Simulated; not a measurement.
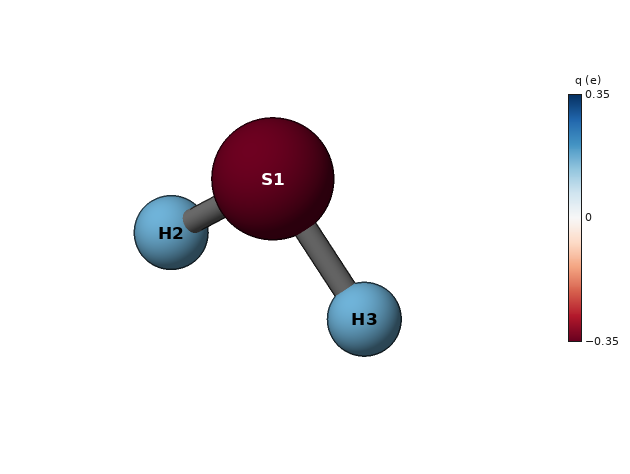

Atoms are coloured by their Mulliken charges. The computed structure is the end point of a PBE0-D4/def2-TZVP optimisation. Level of theory: RKS PBE0-D4/def2-TZVP.

Give the Mulliken charges atom by atom.

```csv
atom,value (e)
S1,−0.35
H2,0.17
H3,0.17
```

Mulliken values depend strongly on the basis set and can even reverse the polarity of a bond.

The PBE0-D4/def2-TZVP relaxation behind this (3 atoms in its input) took 1.9 s of wall time on 4 threads of Intel Xeon at 2.5 GHz. The host was shared with other jobs. The program was a development build.
